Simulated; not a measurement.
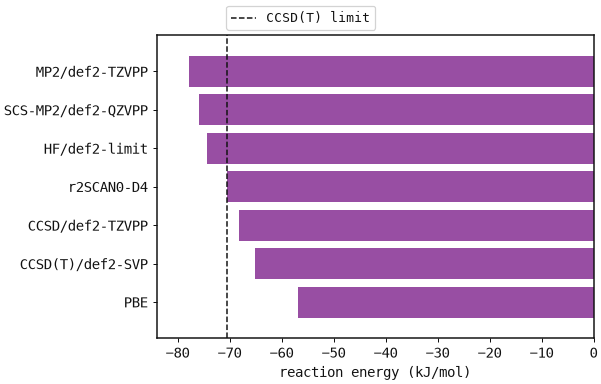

Electronic reaction energy of Si₂H₅O₂F (O[Si](O)(F)[SiH3]) + H₂Se ([SeH2]) → SiH₃SeO₂F (O[Si](O)(F)[SeH]) + SiH₄ ([SiH4]) (SMILES in brackets) at several levels (functionals in def2-TZVPP unless a basis is named), isolated molecules at PBE0-D4 triple-zeta geometries, minima by their frequencies, no zero-point or thermal terms. The line is frozen-core CCSD(T) at the basis limit (MP2 extrapolated from triple and quadruple zeta, plus CCSD(T) less MP2 in a smaller set). No dispersion term is added to PBE. The distance of MP2/def2-TZVPP, SCS-MP2/def2-QZVPP, CCSD/def2-TZVPP and CCSD(T)/def2-SVP to the limit includes basis error.

What range do the values span, the line included?

Answer. From −77.8 kJ/mol (MP2/def2-TZVPP) to −56.8 kJ/mol (PBE).

Give the values.

Answer.
```
             level  kJ/mol  less CCSD(T) limit
    MP2/def2-TZVPP   −77.8                −7.4
SCS-MP2/def2-QZVPP   −75.9                −5.5
     HF/def2-limit   −74.3                −3.9
        r2SCAN0-D4   −70.6                −0.2
   CCSD/def2-TZVPP   −68.1                 2.3
  CCSD(T)/def2-SVP   −65.1                 5.3
               PBE   −56.8                13.7
     CCSD(T) limit   −70.4                 0.0
```

Known limits of this run: no scalar relativity up to krypton; outer-core shells are correlated without core-valence functions, which makes the correlated values less sure.
